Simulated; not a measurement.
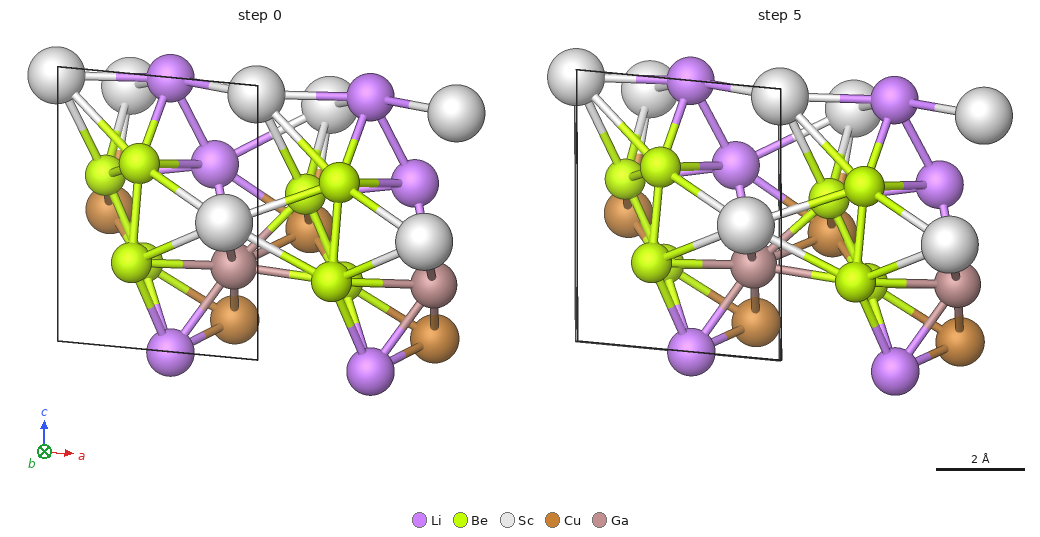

The structure of a crystal of Li2Sc3Be4GaCu2 (a generated structure, set up in P1) (coarse preliminary run) before (left) and after (right) a relaxation, at one scale.

The picture is a ball-and-stick view of the cell of the calculation, reduced to other axes, repeated 2 × 1 × 1 with one cell outlined, seen along the b axis. Lengths and directions refer to the drawn axes.

Case: elements placed on the fcc lattice at random, relaxed further on a centred mesh.

Theory: DFT PBE, scalar-relativistic, plane waves, PAW.

Input
```yaml
crystal:
  lattice:
    - [-4.9069984042, -4.0483410454, 0.4095429361]
    - [0.2363213049, 3.4024768045, 3.4994338848]
    - [-3.7983468129, 3.3492323902, -3.6825107754]
  atoms:
    - { symbol: Li, position: [0.461856041, 0.0262296577, 0.9971705034] }
    - { symbol: Li, position: [0.275363948, 0.061102798, 0.6985056996] }
    - { symbol: Be, position: [0.7043173532, 0.112942892, 0.6753475936] }
    - { symbol: Be, position: [0.4212134344, 0.6606158919, 0.6208760619] }
    - { symbol: Be, position: [0.7088695652, 0.0785527155, 0.3115916493] }
    - { symbol: Be, position: [0.3157152383, 0.7413776923, 0.3144661816] }
    - { symbol: Sc, position: [0.6564544311, 0.6504243053, 0.96815923] }
    - { symbol: Sc, position: [0.0482626438, 0.4108753934, 0.9554685477] }
    - { symbol: Sc, position: [0.8524475016, 0.6851260829, 0.4888048145] }
    - { symbol: Cu, position: [0.0736565897, 0.9594999954, 0.1390530131] }
    - { symbol: Cu, position: [0.0576843618, 0.3204134556, 0.4977681566] }
    - { symbol: Ga, position: [0.4195393347, 0.3002661679, 0.334690594] }
  symmetry: { detect: false }
basis:
  ecutwfc: 420
kpoints:
  mp_grid: { grid: [4, 5, 4] }
hamiltonian:
  xc: pbe
scf:
  occupations: { method: gaussian, width: 0.1 }
  lower_state_search: "off"
output:
  forces: true
  stress: true
  eigenvalues: true
relax:
  adjacent_minimum: "off"
  f_tol: 0.04
  max_steps: 25
  cell: { stress_tol: 0.3 }
```

Run as
```bash
dft run input.yaml --threads 4 --pin off --max-ram 9216MiB --backend cpu --events-out ev --progress --plain --runs-dir out
```

Describe what moved and what it gained.

Over 4 accepted moves (5 points after the start) the energy falls by 35.4 meV per cell of the calculation. The largest force component goes from 0.11 to 0.034 eV/Å. Pressure: 0.07 GPa at the start and 0.03 GPa at the end. At 1 point the geometry stayed and the basis and grid were re-selected for the new cell (energy shift of 0.1 meV per cell of the calculation at most each time). Ga12 moves most relative to the cell: 0.075 Å roughly along [−3 −1 2]. By element the largest moves are Ga 0.075 Å, Cu 0.052 Å, Be 0.051 Å, Li 0.048 Å, Sc 0.046 Å. The drawn cell changes as follows: a 4.887 → 4.979 Å (+1.9 %), b 6.125 → 6.099 Å (−0.4 %), c 6.261 → 6.193 Å (−1.1 %), α 91.8° → 92.0°, β 94.5° → 94.6°, γ 110.3° → 110.6°; the volume changes by +0.1 %. Among the contacts that change: Be6–Ga12 2.529 → 2.656 Å, Be3–Be5 2.269 → 2.190 Å, Be5–Be6 2.327 → 2.261 Å, Be3–Sc9 2.785 → 2.844 Å. The space group stays P1 (No. 1).

Time and hardware: the PBE cell relaxation behind this (12 atoms in its input) needed 2.7 min of wall time on 4 threads of Intel Xeon at 2.5 GHz (Skylake/Cascade Lake), with a peak memory of 0.85 GiB. The host was shared, and the program was a development build.
